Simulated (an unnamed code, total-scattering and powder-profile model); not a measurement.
# One structure, several PDFs: Be2Al3

Space group P-3m1 (no. 164), a = 3.9754 Å, c = 5.1403 Å.

```csv
site,atom,x,y,z
2d,Al,2/3,1/3,0.6518
1a,Al,0,0,0
2d,Be,2/3,1/3,0.1693
```

A made-up structure: cell and coordinates come from a PBEsol relaxation of a made-up starting structure.

G(r) = 4πr[ρ(r) − ρ₀] is calculated in real space: each pair gives a Gaussian of variance (Ui + Uj)(1 − δ₂/r² + Qbroad²r²) and weight bi bj/⟨b⟩², damped by exp(−(Qdamp r)²/2) and cut at Qmax. Base settings: X-ray weights (bi = Z), Uiso Al 0.0153, Be 0.0172 Å², Qmax 30 Å⁻¹, Qdamp 0.045 Å⁻¹, Qbroad 0.017 Å⁻¹, δ₂ 1 Å², r up to 10.0 Å.

Maxima of clear prominence from the shortest distance on (24 at most), r in Å (G in Å⁻²): 2.83 (3.4), 4.02 (3.7), 4.81 (3.4), 6.37 (5.4), 6.96 (1.6), 8.50 (4.6), 9.26 (1.0).

Change: Qmax to 12.

Maxima: 2.80 (3.3), 4.04 (3.7), 4.80 (3.3), 6.35 (5.4), 6.99 (1.3), 8.51 (4.5), 9.22 (1.1). Against the base, the maximum nearest 2.83 Å goes from 3.4 to 3.3 Å⁻² (shells may merge or split there), the r.m.s. of G beyond 7.0 Å goes from 2.39 to 2.38, the largest change of G is +0.3 Å⁻², at 6.7 Å and the ripple well below the shortest distance goes from 0.00 to 0.05. Qmax sets the resolution: a lower cut widens all peaks alike and adds ripples of period 2π/Qmax.

Change: Qmax to 35.

Maxima: 2.83 (3.4), 4.02 (3.7), 4.81 (3.4), 6.37 (5.4), 6.96 (1.6), 8.50 (4.6), 9.26 (1.0). Against the base, the maximum nearest 2.83 Å goes from 3.4 to 3.4 Å⁻² (shells may merge or split there), the r.m.s. of G beyond 7.0 Å goes from 2.39 to 2.39 and the largest change of G is +0.0 Å⁻², at 3.9 Å. Qmax sets the resolution: a lower cut widens all peaks alike and adds ripples of period 2π/Qmax.

Change: Qdamp to 0.08.

Maxima: 2.83 (3.4), 4.02 (3.6), 4.81 (3.2), 6.37 (5.0), 6.96 (1.4), 8.50 (3.9), 9.26 (0.8). Against the base, the maximum nearest 2.83 Å goes from 3.4 to 3.4 Å⁻² (shells may merge or split there), the r.m.s. of G beyond 7.0 Å goes from 2.39 to 2.04 and the largest change of G is -0.7 Å⁻², at 8.5 Å. Qdamp scales G by exp(−(Qdamp r)²/2), so it lowers the near peaks least.

Change: δ₂ to 3.

Maxima: 2.85 (4.0), 4.02 (4.1), 4.81 (3.6), 6.37 (5.6), 6.96 (1.7), 8.50 (4.7), 9.26 (1.0). Against the base, the maximum nearest 2.83 Å goes from 3.4 to 4.0 Å⁻² (shells may merge or split there), the r.m.s. of G beyond 7.0 Å goes from 2.39 to 2.40 and the largest change of G is +0.6 Å⁻², at 2.9 Å. δ₂ narrows mostly the nearest peaks, as correlated motion does.

**Question.** One more setting was changed from the base, and the maxima became 2.49 (3.9), 4.01 (2.3), 4.77 (5.6), 6.35 (5.1), 7.36 (1.1), 8.49 (5.4), 9.31 (0.4). Which, and how?

Against the base, the maximum at 2.83 Å is no longer clear, the r.m.s. of G beyond 7.0 Å goes from 2.39 to 2.45 and the largest change of G is +2.7 Å⁻², at 4.7 Å. The change: the radiation to neutrons. Distances stay, weights change with bi bj.

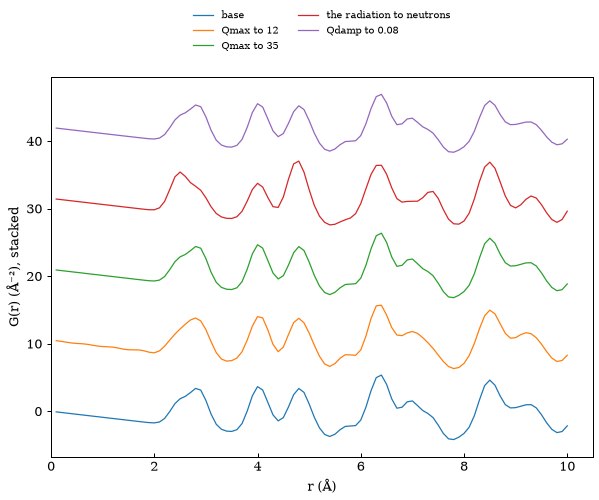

Measured cost of a run of the study that this comes from (unnamed code, cell relaxation, PBEsol, Be2Al3, 5 atoms, k-mesh 8×8×6, cutoff 420 eV): 9.4 s on 4 threads of Arm Neoverse V1, shared host.

[Logs are printed without paths, hosts, clocks, repeated set-up lines and the standing remarks that a program may print on its own settings, such as how far it seeks lower states.]

[A formula made up here can match a known compound.]
